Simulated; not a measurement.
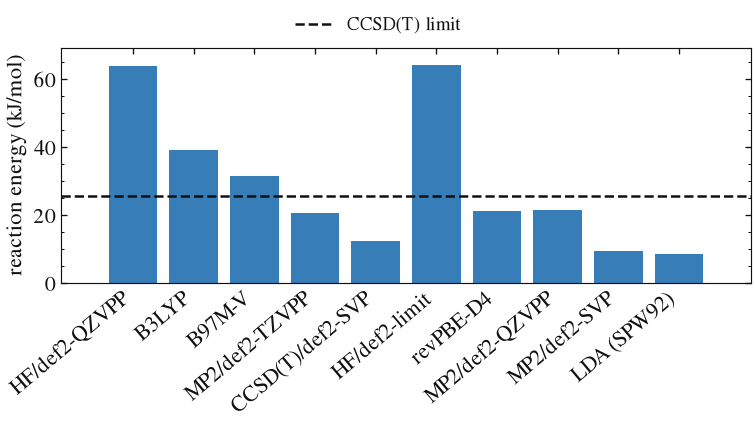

Electronic reaction energy of CH₇BOSi (BCO[SiH3]) + SnNH₅ ([NH2][SnH3]) → SnSiNH₇ ([SiH3][NH][SnH3]) + CH₅BO (BCO) (SMILES in brackets) at several levels (functionals in def2-TZVPP unless a basis is named), isolated molecules at PBE0-D4 triple-zeta geometries, minima by their frequencies, no zero-point or thermal terms. The line is frozen-core CCSD(T) at the basis limit (MP2 extrapolated from triple and quadruple zeta, plus CCSD(T) less MP2 in a smaller set). No dispersion term is added to B3LYP. The distance of MP2/def2-TZVPP, CCSD(T)/def2-SVP, MP2/def2-QZVPP and MP2/def2-SVP to the limit includes basis error. Core potentials past Kr.

Which level comes closest to the line (CCSD(T) limit), and which misses most?

Answer. Closest MP2/def2-QZVPP (21.6 kJ/mol), against 25.5 kJ/mol; farthest HF/def2-limit (64.1 kJ/mol).

Give the values.

Answer.
```csv
level,kJ/mol,less CCSD(T) limit
HF/def2-QZVPP,63.9,38.4
B3LYP,39.1,13.6
B97M-V,31.5,6.0
MP2/def2-TZVPP,20.4,−5.1
CCSD(T)/def2-SVP,12.3,−13.2
HF/def2-limit,64.1,38.5
revPBE-D4,21.1,−4.4
MP2/def2-QZVPP,21.6,−4.0
MP2/def2-SVP,9.5,−16.1
LDA (SPW92),8.4,−17.1
CCSD(T) limit,25.5,0.0
```

Known limits of this run: outer-core shells are correlated without core-valence functions, which makes the correlated values less sure; spin-orbit coupling is left out, and with Sn it can shift these values; one conformer of each flexible molecule.
